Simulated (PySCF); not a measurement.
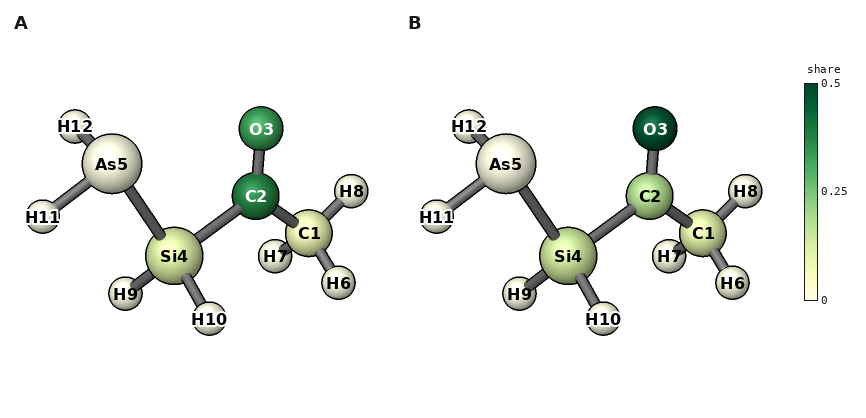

Each panel colours the atoms by their Löwdin share in one orbital (up to four of the largest shares; other atoms are shown as zero). Computed geometry: PBE0-D3(BJ)/def2-SVP optimisation. No frequency run is at hand to confirm it as a minimum. Level of theory: PBE0/def2-SVPD (PySCF 2.14.0).

**The panels show the HOMO, LUMO, in some order. Which is which?**

A: LUMO, −1.35 eV; C2 0.37, O3 0.33, Si4 0.11, C1 0.07
B: HOMO, −7.05 eV; O3 0.47, C2 0.17, Si4 0.14, C1 0.10

Time and hardware: the TDDFT PBE0/def2-SVPD run behind this (12 atoms in its input) took 1.7 min (wall time) on one thread of Arm Neoverse V2, with a peak memory of 0.83 GiB. The host was shared, so the time is rough.
